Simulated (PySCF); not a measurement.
**Run report: SiH₄, single-point calculation**

- system: SiH₄
- method: RKS PBE-D4/def2-TZVPP, density fitting (PySCF 2.14.0)

The geometry comes from this level: PBE0-D4/def2-TZVP.

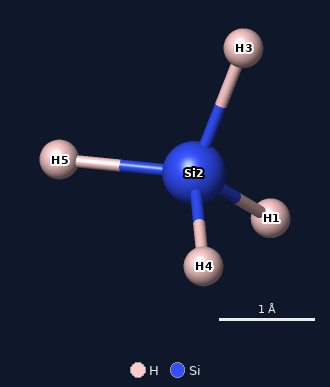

Figure 1. The input geometry (ball-and-stick view, seen at a tilt; atoms are numbered from 1 in the order of the input). Bond lengths as drawn: H–Si 1.48 Å.

The input:
```python
import json, numpy as np
from pyscf import gto, scf, dft, mp, cc
EV, BOHR = 27.211386245988, 0.529177210903
mol = gto.M(atom="""
H -0.424947 -1.173349 -1.007017
Si -1.161138 0.021297 -1.491976
H -0.194058 1.098272 -1.822587
H -2.087373 0.495616 -0.432940
H -1.938393 -0.335700 -2.705730
""", basis="def2-tzvpp", charge=0, spin=0, max_memory=8670, verbose=0)
def mean_field(mol, dm=None):
    mf = dft.RKS(mol, xc="pbe").density_fit()
    mf.conv_tol = 1e-9; mf.grids.level = 4
    mf.kernel(dm0=dm)
    if not mf.converged: mf = mf.newton().run(mf.mo_coeff, mf.mo_occ)
    assert mf.converged
    return mf
def d4(mol):
    from pyscf.dispersion.dftd4 import DFTD4Dispersion
    real = gto.M(atom=[(mol.atom_pure_symbol(i), mol.atom_coord(i)) for i in range(5)], unit='B', charge=mol.charge, spin=None, basis='def2-svp', verbose=0)
    r = DFTD4Dispersion(real, xc="pbe", atm=True).get_dispersion(grad=True); return r["energy"], r["gradient"]
def energy_and_gradient(mol, dm=None):
    mf = mean_field(mol, dm); e, g = d4(mol)
    return mf, (mf.e_tot + e) * EV, (mf.nuc_grad_method().kernel()[:5] + g) * EV / BOHR
out = {}
mf = mean_field(mol); e = d4(mol)[0]
out.update(energy=(mf.e_tot + e) * EV, converged=True, dispersion=e * EV)
out['s2'] = mf.spin_square()[0]; out['nelec'] = mol.nelec
print(f"Total energy {out['energy']:.6f} eV, <S^2> {out['s2']:.4f}")
json.dump(out, open("out.json", "w"), default=float)
```

Run on 4 threads of Arm Neoverse V1, 23 GiB of memory available, shared host.

Run as:
```bash
OMP_NUM_THREADS=4 python run.py
```

Log:
```
Total energy -7938.199473 eV, <S^2> 0.0000
```

Key numbers:

```json
{"quantity": "outcome", "value": "converged"}
{"quantity": "total energy", "value": "−7938.1995 eV"}
{"quantity": "dispersion energy", "value": "−0.0423 eV"}
{"quantity": "wall time", "value": "2.3 s (CPU time 5.6 s)"}
{"quantity": "peak memory", "value": "0.37 GiB"}
```
